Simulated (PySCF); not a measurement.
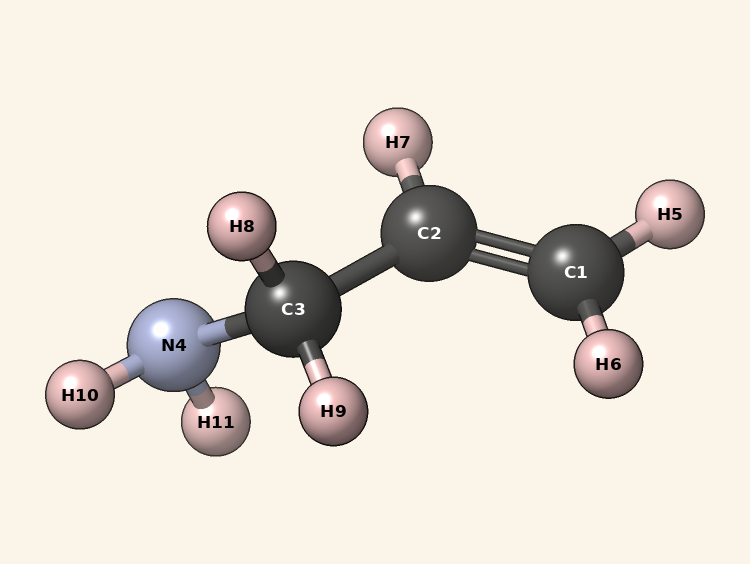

Computed geometry: GFN2-xTB optimisation. No frequency run is at hand to confirm it as a minimum. Method: B3LYP/pcJ-1 indirect spin-spin coupling, non-relativistic, gas phase (PySCF 2.14.0). Isotopes: 13C, 1H, 15N.

Give the spin–spin coupling constants of these pairs, with the number of bonds between them: C3/N4, N4/H11, N4/H10, C2/N4, N4/H9, N4/H8, C1/N4.

```
   pair  bonds apart  J (Hz)
 C3, N4            1    −5.2
N4, H11            1   −66.3
N4, H10            1   −66.6
 C2, N4            2    −3.4
 N4, H9            2     1.2
 N4, H8            2    −0.8
 C1, N4            3    −2.7
```

Cost: the B3LYP/pcJ-1 indirect spin-spin coupling run behind this (11 atoms in its input) took 13 s (wall time) on one thread (processor not recorded).
